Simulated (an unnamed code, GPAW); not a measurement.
**Ballistic transport through a Ag chain with a P atom bridging one bond, from relaxation to T(E)**

How well does a Ag chain with a P atom bridging one bond conduct once its atoms have relaxed, and how much do cheaper levels lose?

Calculated with GPAW 26.7.0 and the unnamed code; unnamed-code plane waves; relaxation of the junction with the lead ends held, in the first sound run; inputs show where later runs differ.

### 1. Starting point

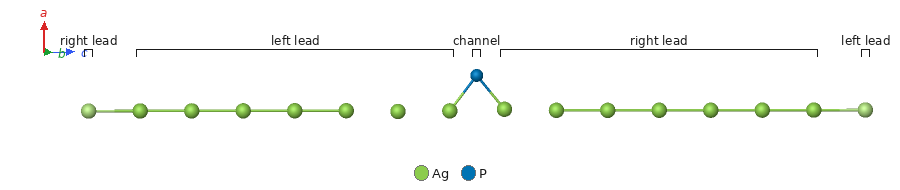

The cell as given, from the side, with the c axis across the page (silver green, phosphorus blue). Some periodic images of atoms are drawn too.

The cell holds 15 atoms: 14 Ag and 1 P. Its edges and angles: a = 9.000 Å, b = 9.000 Å, c = 37.440 Å, α = 90.0°, β = 90.0°, γ = 90.0°. Regions: left lead, 7 atoms (7 Ag); channel, 1 atom (1 P); right lead, 7 atoms (7 Ag). Vacuum lies along a and b. The structure is stacked along c, and the current runs across the ab planes.

### 2. Relaxation

Transmission follows bond lengths closely, so the atoms between the held lead ends are relaxed first, from a slightly shaken start that lets symmetry break.

File input.yaml:

```yaml
crystal:
  lattice:
    - [9.0, 0.0, 0.0]
    - [0.0, 9.0, 0.0]
    - [0.0, 0.0, 37.44]
  atoms:
    - { symbol: Ag, position: [0.5, 0.5, 0.0355235043] }
    - { symbol: Ag, position: [0.5, 0.5, 0.1065705128] }
    - { symbol: Ag, position: [0.5, 0.5, 0.1776175214] }
    - { symbol: Ag, position: [0.5, 0.5, 0.2486645299] }
    - { symbol: Ag, position: [0.5, 0.5, 0.3197115385] }
    - { symbol: Ag, position: [0.4952304233, 0.4968781743, 0.3910742027] }
    - { symbol: Ag, position: [0.4982530446, 0.501752054, 0.4624524495] }
    - { symbol: P, position: [0.6991056517, 0.5033902126, 0.4995227174] }
    - { symbol: Ag, position: [0.5069802833, 0.5024289631, 0.5377625619] }
    - { symbol: Ag, position: [0.500671626, 0.5007165931, 0.6095054899] }
    - { symbol: Ag, position: [0.5, 0.5, 0.6802884615] }
    - { symbol: Ag, position: [0.5, 0.5, 0.7513354701] }
    - { symbol: Ag, position: [0.5, 0.5, 0.8223824786] }
    - { symbol: Ag, position: [0.5, 0.5, 0.8934294872] }
    - { symbol: Ag, position: [0.5, 0.5, 0.9644764957] }
kpoints:
  mp_grid: { grid: [1, 1, 2] }
hamiltonian:
  xc: pbe
scf:
  occupations: { method: fermi_dirac, width: 0.1 }
relax:
  f_tol: 0.03
  max_steps: 80
  constraints: [{ sites: [0, 1, 2, 3, 4, 10, 11, 12, 13, 14] }]
```

Started as:

```bash
> dft run input.yaml --threads 4 --pin off --max-ram 8192MiB --backend cpu --events-out ev --progress --plain --runs-dir out
```

Numbers of over 12 decimals in the logs are rounded to 6 here.

What it wrote:

```text
Engine: dft, aarch64-unknown-linux-gnu
Pseudopotentials: kind: paw
Pseudopotential: Ag, paw, valence charge 19, recommended cutoff 420 eV (normal), Ag.paw
Pseudopotential: P, paw, valence charge 5, recommended cutoff 420 eV (normal), P.paw
Functional definition: PBE
  parameter kappa = 0.804
  parameter beta = 0.066725
  exchange = pbe_x(kappa = kappa, mu = beta*pi^2/3)
  correlation = pbe_c(beta = beta)
Crystal: 15 atoms, lattice volume = 3032.640 Å³
Basis set: ecut = 420 eV, 59161 PW (Γ), exchange–correlation on 128×128×512 points (8 copies of the dense FFT grid, shifted against one another)
Bands: 163, of which v1, the nominal top of the filled ones, is band 136 counted from 1 (135 counted from 0)
Symmetry: 1 space group operations
Space group: P1 (ITA 1), of the structure as read, at distance tolerance 1.4e-4 Å
k-points: 2
Non-local potential: Ag, projectors of the file, l = 0: 3, l = 1: 2, l = 2: 2, l = 3: 1
Non-local potential: P, projectors of the file, l = 0: 2, l = 1: 2, l = 2: 2
PAW form: soft (Blöchl's): semilocal exchange-correlation on the pseudo side does not see the compensation charge
PAW one-centre angular grid: Ag, 590 points (default); XC on 64 Gauss nodes
PAW one-centre angular grid: P, 110 points (default); XC on 64 Gauss nodes
Initial density: superposition of atomic densities (neutral atoms: chi_scale 0, normalization atom), corrected by the library's trained network
Initial wavefunctions: pseudopotential atomic-orbital guess
Functional: x = pbe(κ = 0.804, μ = 0.219515), c = pbe(β = 0.066725)
SCF iter   1: F=—  HF=-107003.045490 eV  |F-HF|=—  |Δ(HF+E_count)|=         —  Δρ=1.39e-3  dr2=1.29e-1  ethr=1.77e-3  ⟨swp⟩=10.0  Hψ=1528  notcnv=0  defer=2
preconditioner: auto → LDOS  [metal: Δε(μ)=0.136 eV  Ē_g=6.338 eV  σ=0.100 eV  W_gap=0.32  n_scr=320 (ndim 8)  ℏωp=8.5 eV  f_vac=0.780  D(μ)=10.75/eV (n_scr^D=28)  β→1.0]
SCF iter   2: F=—  HF=-107003.085023 eV  |F-HF|=—  |Δ(HF+E_count)|=   3.95e-2  Δρ=1.67e-3  dr2=2.19e-1  ethr=4.77e-5  ⟨swp⟩=3.5  Hψ=736  notcnv=0  defer=25
SCF iter   3: F=—  HF=-107003.061865 eV  |F-HF|=—  |Δ(HF+E_count)|=   2.32e-2  Δρ=4.88e-4  dr2=3.37e-2  ethr=4.77e-5  ⟨swp⟩=2.0  Hψ=460  notcnv=0  defer=25
SCF iter   4: F=—  HF=-107003.064337 eV  |F-HF|=—  |Δ(HF+E_count)|=   2.47e-3  Δρ=6.58e-4  dr2=1.80e-2  ethr=1.24e-5  ⟨swp⟩=2.0  Hψ=460  notcnv=0  defer=25
SCF iter   5: F=—  HF=-107003.061425 eV  |F-HF|=—  |Δ(HF+E_count)|=   2.91e-3  Δρ=1.20e-4  dr2=9.69e-4  ethr=6.62e-6  ⟨swp⟩=2.0  Hψ=486  notcnv=0  defer=25
SCF iter   6: F=—  HF=-107003.061341 eV  |F-HF|=—  |Δ(HF+E_count)|=   8.36e-5  Δρ=7.29e-5  dr2=3.57e-4  ethr=3.57e-7  ⟨swp⟩=2.0  Hψ=460  notcnv=0  defer=25
SCF iter   7: F=—  HF=-107003.061352 eV  |F-HF|=—  |Δ(HF+E_count)|=   1.11e-5  Δρ=4.44e-5  dr2=9.46e-5  ethr=1.32e-7  ⟨swp⟩=2.0  Hψ=461  notcnv=0  defer=25
SCF iter   8: F=-107003.061344 eV  HF=-107003.061345 eV  |F-HF|=6.31e-7  |Δ(HF+E_count)|=   7.20e-6  Δρ=1.21e-5  dr2=6.41e-6  ethr=8.30e-9  ⟨swp⟩=3.5  Hψ=1278  notcnv=0
SCF 1 converged in 8 iterations: F = -107003.061344 eV  dr2 = 6.41e-6
  greatest PAW one-centre occupation: 1.000 electrons in one spin orbital (limit 2), on the Ag atom at site 8 (counted from 0), in its partial waves of l = 0
relax step   1: F+E_penalty+E_count = -107003.06134437 eV  Δ(F+E_penalty+E_count) = +0.000e0 eV  max|allowed force component| = 9.246e-1 eV/Å  Δτ_max = 0.0000 Å  (8 SCF iters, dr2 threshold 2.25e-5 eV, accepted)
Initial density: handed on by an earlier stage of this run
Initial wavefunctions: those handed on with the density
iter 1 solved again at ethr=3.50e-5 eV; its pass at ethr=3.10e-3 eV (dr2=9.49e-2 eV) is discarded
SCF iter   1: F=—  HF=-107003.168079 eV  |F-HF|=—  |Δ(HF+E_count)|=         —  Δρ=1.68e-3  dr2=7.21e-2  ethr=3.50e-5  ⟨swp⟩=2.5  Hψ=1237  notcnv=0  defer=22
preconditioner: auto → LDOS  [metal: Δε(μ)=0.110 eV  Ē_g=6.271 eV  σ=0.100 eV  W_gap=0.26  n_scr=320 (ndim 8)  ℏωp=8.5 eV  f_vac=0.781  D(μ)=10.84/eV (n_scr^D=28)  β→1.0]
SCF iter   2: F=—  HF=-107003.160512 eV  |F-HF|=—  |Δ(HF+E_count)|=   7.57e-3  Δρ=9.01e-4  dr2=3.58e-2  ethr=2.66e-5  ⟨swp⟩=2.5  Hψ=581  notcnv=0  defer=22
SCF iter   3: F=—  HF=-107003.153478 eV  |F-HF|=—  |Δ(HF+E_count)|=   7.03e-3  Δρ=3.24e-4  dr2=4.37e-3  ethr=1.32e-5  ⟨swp⟩=2.0  Hψ=559  notcnv=0  defer=22
SCF iter   4: F=—  HF=-107003.152878 eV  |F-HF|=—  |Δ(HF+E_count)|=   6.00e-4  Δρ=1.52e-4  dr2=1.90e-3  ethr=1.61e-6  ⟨swp⟩=2.0  Hψ=556  notcnv=0  defer=22
SCF iter   5: F=—  HF=-107003.152848 eV  |F-HF|=—  |Δ(HF+E_count)|=   2.98e-5  Δρ=9.78e-5  dr2=8.78e-4  ethr=7.02e-7  ⟨swp⟩=2.0  Hψ=322  notcnv=0  defer=22
SCF iter   6: F=—  HF=-107003.152895 eV  |F-HF|=—  |Δ(HF+E_count)|=   4.65e-5  Δρ=7.47e-5  dr2=4.58e-4  ethr=3.24e-7  ⟨swp⟩=2.0  Hψ=413  notcnv=0  defer=22
SCF iter   7: F=-107003.152827 eV  HF=-107003.152867 eV  |F-HF|=4.02e-5  |Δ(HF+E_count)|=   2.76e-5  Δρ=2.26e-5  dr2=5.01e-5  ethr=1.97e-8  ⟨swp⟩=3.0  Hψ=1231  notcnv=0
SCF 2 converged in 7 iterations: F = -107003.152827 eV  dr2 = 5.01e-5
relax step   2: F+E_penalty+E_count = -107003.15282668 eV  Δ(F+E_penalty+E_count) = -9.148e-2 eV  max|allowed force component| = 2.986e-1 eV/Å  Δτ_max = 0.1439 Å  (7 SCF iters, dr2 threshold 5.34e-5 eV, accepted)
SCF iter   1: F=—  HF=-107003.243234 eV  |F-HF|=—  |Δ(HF+E_count)|=         —  Δρ=1.53e-3  dr2=8.86e-2  ethr=3.89e-4  ⟨swp⟩=4.0  Hψ=732  notcnv=0  defer=22
preconditioner: auto → LDOS  [metal: Δε(μ)=0.128 eV  Ē_g=6.251 eV  σ=0.100 eV  W_gap=0.30  n_scr=320 (ndim 8)  ℏωp=8.5 eV  f_vac=0.781  D(μ)=10.70/eV (n_scr^D=28)  β→1.0]
SCF iter   2: F=—  HF=-107003.239253 eV  |F-HF|=—  |Δ(HF+E_count)|=   3.98e-3  Δρ=9.66e-4  dr2=6.69e-2  ethr=3.27e-5  ⟨swp⟩=3.0  Hψ=625  notcnv=0  defer=22
SCF iter   3: F=—  HF=-107003.227827 eV  |F-HF|=—  |Δ(HF+E_count)|=   1.14e-2  Δρ=2.48e-4  dr2=6.21e-3  ethr=2.47e-5  ⟨swp⟩=2.0  Hψ=523  notcnv=0  defer=22
SCF iter   4: F=—  HF=-107003.227536 eV  |F-HF|=—  |Δ(HF+E_count)|=   2.91e-4  Δρ=1.43e-4  dr2=1.20e-3  ethr=2.29e-6  ⟨swp⟩=2.0  Hψ=465  notcnv=0  defer=22
SCF iter   5: F=—  HF=-107003.228605 eV  |F-HF|=—  |Δ(HF+E_count)|=   1.07e-3  Δρ=9.63e-5  dr2=5.08e-4  ethr=4.42e-7  ⟨swp⟩=2.0  Hψ=558  notcnv=0  defer=22
SCF iter   6: F=—  HF=-107003.228585 eV  |F-HF|=—  |Δ(HF+E_count)|=   2.04e-5  Δρ=5.58e-5  dr2=2.55e-4  ethr=1.87e-7  ⟨swp⟩=2.0  Hψ=449  notcnv=0  defer=22
SCF iter   7: F=—  HF=-107003.228598 eV  |F-HF|=—  |Δ(HF+E_count)|=   1.33e-5  Δρ=4.00e-5  dr2=1.79e-4  ethr=9.43e-8  ⟨swp⟩=2.0  Hψ=462  notcnv=0  defer=22
SCF iter   8: F=—  HF=-107003.228596 eV  |F-HF|=—  |Δ(HF+E_count)|=   1.34e-6  Δρ=1.21e-5  dr2=1.46e-5  ethr=6.60e-8  ⟨swp⟩=2.0  Hψ=464  notcnv=0  defer=22
SCF iter   9: F=-107003.228595 eV  HF=-107003.228595 eV  |F-HF|=8.67e-7  |Δ(HF+E_count)|=   1.06e-6  Δρ=4.63e-6  dr2=1.22e-6  ethr=2.06e-9  ⟨swp⟩=5.0  Hψ=1052  notcnv=0
SCF 3 converged in 9 iterations: F = -107003.228595 eV  dr2 = 1.22e-6
relax step   3: F+E_penalty+E_count = -107003.22859456 eV  Δ(F+E_penalty+E_count) = -7.577e-2 eV  max|allowed force component| = 1.116e-1 eV/Å  Δτ_max = 0.1951 Å  (9 SCF iters, dr2 threshold 5.57e-6 eV, accepted)
[...]
relax step   4: F+E_penalty+E_count = -107003.26863996 eV  Δ(F+E_penalty+E_count) = -4.005e-2 eV  max|allowed force component| = 1.073e-1 eV/Å  Δτ_max = 0.2000 Å  (9 SCF iters, dr2 threshold 1.30e-6 eV, accepted)
[...]
relax step   5: F+E_penalty+E_count = -107003.27864484 eV  Δ(F+E_penalty+E_count) = -1.000e-2 eV  max|allowed force component| = 4.321e-2 eV/Å  Δτ_max = 0.1038 Å  (6 SCF iters, dr2 threshold 1.61e-6 eV, accepted)
SCF iter   1: F=—  HF=-107003.278605 eV  |F-HF|=—  |Δ(HF+E_count)|=         —  Δρ=1.66e-4  dr2=1.07e-3  ethr=2.30e-6  ⟨swp⟩=3.0  Hψ=692  notcnv=0  defer=28
preconditioner: auto → LDOS  [metal: Δε(μ)=0.124 eV  Ē_g=6.219 eV  σ=0.100 eV  W_gap=0.30  n_scr=320 (ndim 8)  ℏωp=8.5 eV  f_vac=0.780  D(μ)=10.66/eV (n_scr^D=28)  β→1.0]
SCF iter   2: F=—  HF=-107003.278597 eV  |F-HF|=—  |Δ(HF+E_count)|=   7.96e-6  Δρ=1.32e-4  dr2=1.10e-3  ethr=3.94e-7  ⟨swp⟩=3.0  Hψ=765  notcnv=0  defer=28
SCF iter   3: F=—  HF=-107003.278416 eV  |F-HF|=—  |Δ(HF+E_count)|=   1.82e-4  Δρ=4.54e-5  dr2=1.95e-4  ethr=3.94e-7  ⟨swp⟩=2.0  Hψ=539  notcnv=0  defer=28
SCF iter   4: F=—  HF=-107003.278454 eV  |F-HF|=—  |Δ(HF+E_count)|=   3.83e-5  Δρ=3.49e-5  dr2=9.44e-5  ethr=7.19e-8  ⟨swp⟩=2.0  Hψ=457  notcnv=0  defer=28
SCF iter   5: F=—  HF=-107003.279559 eV  |F-HF|=—  |Δ(HF+E_count)|=   1.11e-3  Δρ=1.66e-5  dr2=1.57e-5  ethr=3.48e-8  ⟨swp⟩=2.0  Hψ=455  notcnv=0  defer=28
SCF iter   6: F=—  HF=-107003.279558 eV  |F-HF|=—  |Δ(HF+E_count)|=   1.23e-6  Δρ=7.35e-6  dr2=3.61e-6  ethr=5.81e-9  ⟨swp⟩=2.0  Hψ=458  notcnv=0  defer=28
SCF iter   7: F=—  HF=-107003.279558 eV  |F-HF|=—  |Δ(HF+E_count)|=   9.30e-8  Δρ=2.78e-6  dr2=4.33e-7  ethr=1.33e-9  ⟨swp⟩=2.0  Hψ=459  notcnv=0  defer=28
SCF iter   8: F=-107003.279558 eV  HF=-107003.279558 eV  |F-HF|=7.25e-9  |Δ(HF+E_count)|=  4.37e-11  Δρ=1.02e-6  dr2=4.79e-8  ethr=3.69e-11  ⟨swp⟩=4.0  Hψ=1230  notcnv=0
SCF 6 converged in 8 iterations: F = -107003.279558 eV  dr2 = 4.79e-8
relax step   6: F+E_penalty+E_count = -107003.27955814 eV  Δ(F+E_penalty+E_count) = -9.133e-4 eV  max|allowed force component| = 1.265e-2 eV/Å  Δτ_max = 0.0225 Å  (8 SCF iters, accepted)
SCF converged after 8 iterations
Free energy (F): -107003.279558 eV
Harris-Foulkes:  -107003.279558 eV  (|F-HF|=7.25e-9)
Internal energy: -107002.955773 eV  (E = F + TS)
E sigma→0 (E₀):  -107003.117666 eV
Entropy (-TS):   -0.323785 eV (-21.586 meV/atom)
Fermi energy:    -3.183516 eV
--- Per-component energies (eV) ---
  E_band       = -8394.268738
  E_kinetic    = 7461.654814
  E_local      = -96215.428709  (includes V_loc(G=0)·N_el)
  E_nonlocal   = 1176.660972
  E_hartree    = 44155.929590
  E_xc         = -2618.698456
  E_vxc        = -3304.040051  (∫ρ·V_xc dr)
  E_paw        = -55228.889868  (= ΣΔE_a)
  E_vpaw       = -5824.997440  (= ΣTr[D̂ρ^β])
  E_aug_tail   = 0.004404  (compensation charges beyond the density's cutoff)
  E_ewald      = -5734.188521
  E_smearing   = -0.323785  (= −TS)
  E_closure    = -0.000000  (closes the sum)
  Σ components = -107003.279558   (vs F -107003.279558, Δ=0.00e0)
--- Forces (eV/Å), atoms counted from 1 ---
  atom   1  Ag     0.00020493    -0.00000313     0.02491915
  atom   2  Ag    -0.00097540     0.00001479    -0.02922924
  atom   3  Ag    -0.00429667     0.00006699     0.03941827
  atom   4  Ag     0.03357879    -0.00050481    -0.04841279
  atom   5  Ag    -0.02702797     0.00026643     0.29252286
  atom   6  Ag    -0.00352397     0.00053124    -0.00045121
  atom   7  Ag    -0.00409785    -0.00007264    -0.00790102
  atom   8  P      0.01265157    -0.00051167    -0.00364786
  atom   9  Ag    -0.00361914    -0.00008847     0.01083208
  atom  10  Ag    -0.00382728     0.00039286     0.00056725
  atom  11  Ag    -0.02743122     0.00030165    -0.29258406
  atom  12  Ag     0.03372856    -0.00046124     0.04938673
  atom  13  Ag    -0.00453377     0.00006217    -0.03984101
  atom  14  Ag    -0.00096106     0.00001319     0.02938054
  atom  15  Ag     0.00021488    -0.00000299    -0.02494583
  max |Σ_I F_I| component: 8.44e-5 eV/Å
--- Relaxed structure (6 steps of the walk, 6 accepted, 0 SCFs on fresh bases) ---
  F+E_penalty+E_count = -107003.27955814 eV   max|allowed force component| = 1.265e-2 eV/Å
  atoms:
    - { symbol: Ag, position: [0.5, 0.5, 0.0355235043] }
    - { symbol: Ag, position: [0.5, 0.5, 0.1065705128] }
    - { symbol: Ag, position: [0.5, 0.5, 0.1776175214] }
    - { symbol: Ag, position: [0.5, 0.5, 0.2486645299] }
    - { symbol: Ag, position: [0.5, 0.5, 0.3197115385] }
    - { symbol: Ag, position: [0.563875, 0.499076, 0.390321] }
    - { symbol: Ag, position: [0.463964, 0.500701, 0.459186] }
    - { symbol: P, position: [0.662799, 0.499422, 0.498588] }
    - { symbol: Ag, position: [0.472373, 0.500663, 0.540488] }
    - { symbol: Ag, position: [0.567162, 0.499119, 0.609889] }
    - { symbol: Ag, position: [0.5, 0.5, 0.6802884615] }
    - { symbol: Ag, position: [0.5, 0.5, 0.7513354701] }
    - { symbol: Ag, position: [0.5, 0.5, 0.8223824786] }
    - { symbol: Ag, position: [0.5, 0.5, 0.8934294872] }
    - { symbol: Ag, position: [0.5, 0.5, 0.964476] }
```

It took 71 s on 4 threads of Arm Neoverse V2, shared host; peak memory 4.2 GiB.

The steps of the relaxation:

| step | energy less that of the first step (eV) | largest force component (eV/Å) |
| --- | --- | --- |
| 1 | 0.0000 | 0.9246 |
| 2 | -0.0915 | 0.2986 |
| 3 | -0.1673 | 0.1116 |
| 4 | -0.2073 | 0.1073 |
| 5 | -0.2173 | 0.0432 |
| 6 | -0.2182 | 0.0127 |

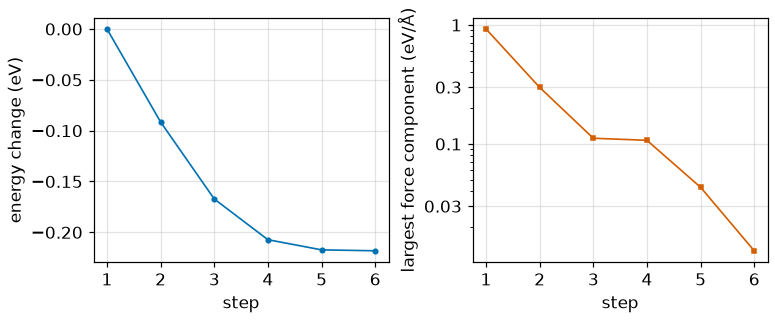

Energy and largest force along the relaxation.

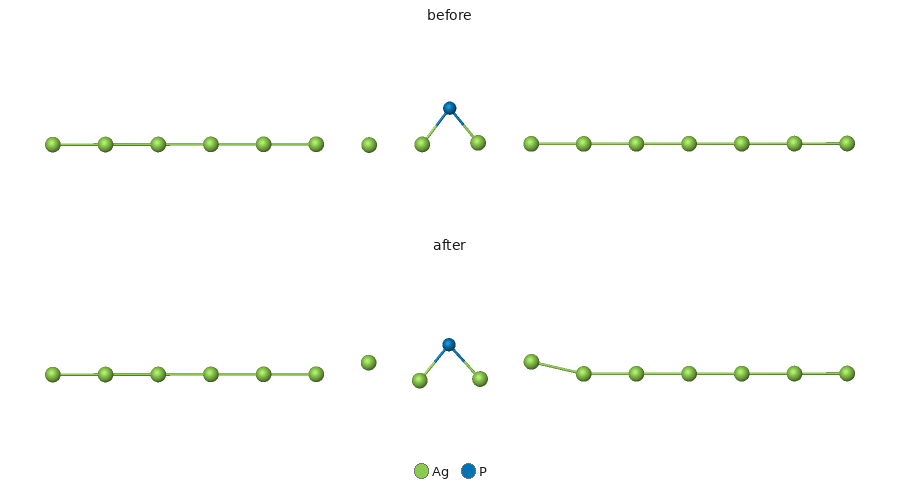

Before and after, at one scale.

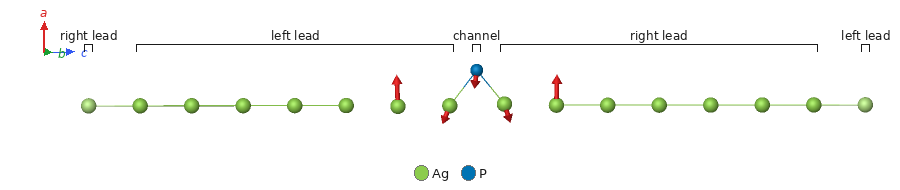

Displacements in the relaxation, exaggerated; the longest in the cell stands for 0.62 Å. Some periodic images of atoms are drawn too.

The atoms that moved most (Å):

```csv
atom,dx,dy,dz,length
Ag6,0.618,0.020,-0.028,0.619
Ag10,0.598,-0.014,0.014,0.599
Ag7,-0.309,-0.009,-0.122,0.332
P8,-0.327,-0.036,-0.035,0.331
Ag9,-0.311,-0.016,0.102,0.328
```

This step gave:

```
free energy         : -107003.2796 eV
smearing term TS    : 0.3238 eV
symmetry operations : 1
```

The relaxation lowered the energy of the cell by 0.218 eV.

(Continued in part 2 of 4.)

[Logs are printed without paths, hosts, clocks, repeated set-up lines and the standing remarks that a program may print on its own settings, such as how far it seeks lower states.]

[Hosts, paths, dates, database ids (printed as entryN), source tags and the programs' standing remarks are cut or masked in the printed files.]
